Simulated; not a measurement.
# 1T-ZrSSe bilayer: how its atoms lie

1T-ZrSSe bilayer; a = 3.694 Å in the plane. The picture shows the structure after relaxing cell and atoms with PBE with D3(BJ) dispersion.

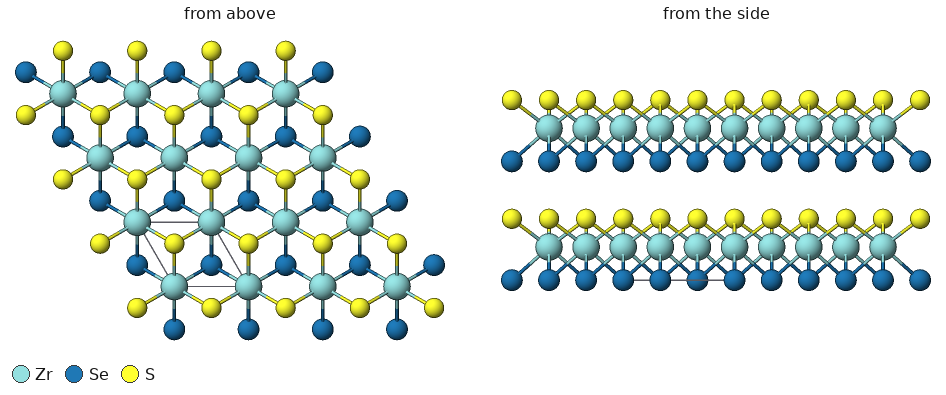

Two layers lie on one another. The gap between them, from the highest nuclei of one to the lowest of the next, measures 2.86 Å, and no bonds cross it. The closest atoms on its two sides are 3.57 Å apart. Around each Zr lie three S and three Se, at the corners of an octahedron, 2.55–2.70 Å away. Seen from above, the upper and lower neighbours of Zr show at different places, turned by about 60°, which tells the octahedron from a prism.

Measured cost: 8.1 min on 2 threads of Intel Xeon at 2.50GHz (Skylake/Cascade Lake), shared host (cell relaxation, PBE-D3(BJ), ZrSeS, 6 atoms, k-mesh 12×12×1, cutoff 420 eV).
